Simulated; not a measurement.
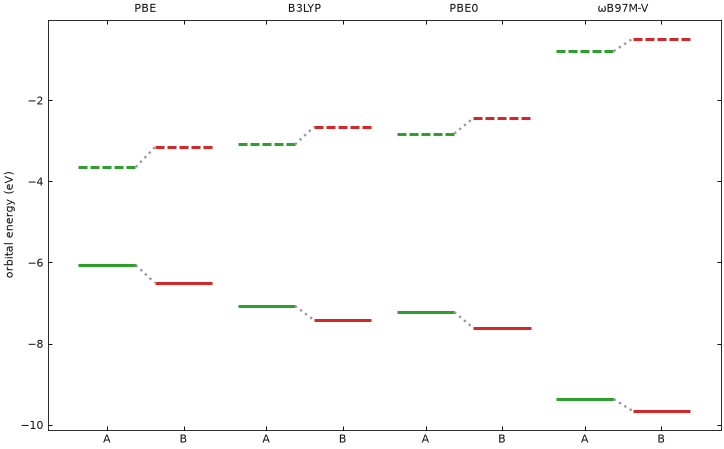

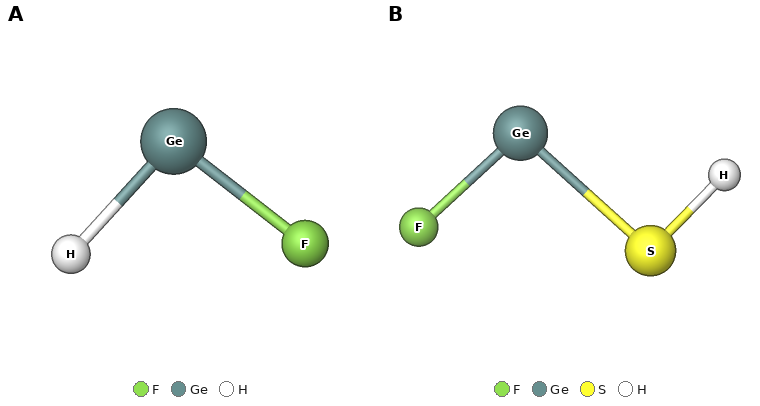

One change: A, GeHF (SMILES [F][GeH]), becomes B, GeHSF (SMILES [F][Ge][SH]). H on Ge is replaced by SH. HOMO (solid) and LUMO (dashed) computed in def2-TZVPP at PBE0-D4/def2-TZVP geometries, both minima by their frequencies, gas phase.

Question: What does the change do to HOMO and LUMO?

Answer: PBE: the HOMO falls by 0.44 eV, the LUMO rises by 0.49 eV, and the separation goes from 2.42 to 3.34 eV. B3LYP: the HOMO falls by 0.36 eV, the LUMO rises by 0.44 eV, and the separation goes from 3.98 to 4.77 eV. PBE0: the HOMO falls by 0.39 eV, the LUMO rises by 0.38 eV, and the separation goes from 4.40 to 5.17 eV. ωB97M-V: the HOMO falls by 0.29 eV, the LUMO rises by 0.31 eV, and the separation goes from 8.58 to 9.18 eV.

Question: Do the functionals agree on the effect?

Answer: They agree on the direction for both levels; the HOMO shift lies between −0.44 and −0.29 eV and the LUMO shift between 0.31 and 0.49 eV, while the separations themselves differ by up to 6.2 eV between functionals.
